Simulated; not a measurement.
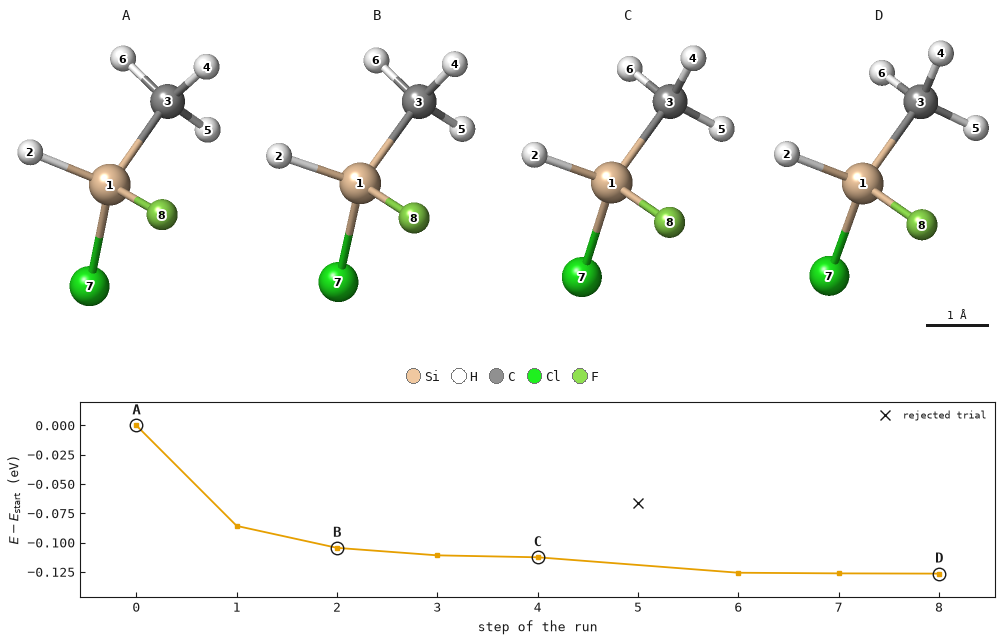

Frames of a relaxation of CH₄ClFSi, marked on the history of the run. A ball-and-stick model, seen from a free direction.

The run prepares the start of a later molecular dynamics calculation, from a guessed geometry.

All numbers below come from RKS PBE0/def2-SVP. Set-up: no spin polarisation; force threshold 0.02 eV/Å; at most 40 steps.

### Describe the path.

The atom that moves furthest after the best rigid fit is H6 (0.39 Å). By element the largest moves are H 0.39 Å, Cl 0.27 Å, F 0.24 Å, Si 0.03 Å, C 0.01 Å. Near-neighbour distances that change, for instance: Si1–Cl7 2.128 → 2.060 Å, Si1–F8 1.589 → 1.621 Å, Si1–H2 1.460 → 1.483 Å, Si1–C3 1.870 → 1.850 Å. Among the angles between lasting bonds that change: H2–Si1–C3 109.4° → 114.4°, H2–Si1–F8 109.5° → 107.3°, Cl7–Si1–F8 109.5° → 107.4°. Among other motions, groups turn about Si1–C3 by about 30°. After 7 accepted moves (8 points after the start) the energy has fallen by 0.126 eV. Largest force component: 1.7 eV/Å at the start, 0.019 eV/Å at the end. The line search rejected the trial step at point 5 of the run, counted from 0. The forces were under the threshold at step 6 (counted from 0), but the run went on from there. Cost: 34 s on 1 thread of Arm Neoverse V1, with other jobs on the host, peak memory 0.16 GiB. From step 0 to 2: H2 moves most (0.09 Å), energy −0.104 eV. From step 2 to 4: H atoms move most (0.22 Å), energy −0.008 eV. From step 4 to 8: H atoms move most (0.10 Å), energy −0.014 eV.
